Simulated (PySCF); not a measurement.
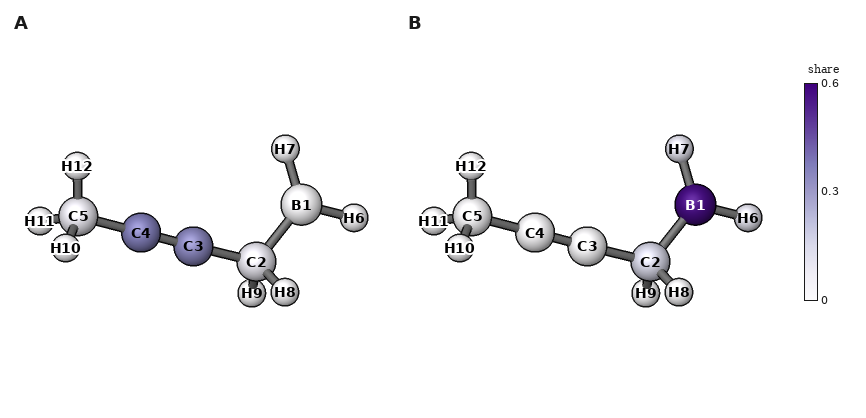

Each panel colours the atoms by their Löwdin share in one orbital (up to four of the largest shares; other atoms are shown as zero). The geometry was computed by an optimisation with PBE0-D3(BJ)/def2-SVP. No frequency run is at hand to confirm it as a minimum. Method: PBE0/def2-SVPD (PySCF 2.14.0).

### The panels show the HOMO, LUMO, in some order. Which is which?

A: HOMO, −7.02 eV; C4 0.37, C3 0.35, C2 0.08, C5 0.07
B: LUMO, −1.44 eV; B1 0.58, C2 0.14, H7 0.10, H6 0.10

Timing: the TDDFT PBE0/def2-SVPD run behind this (12 atoms in its input) took 39 s of wall time on one thread (processor not recorded).
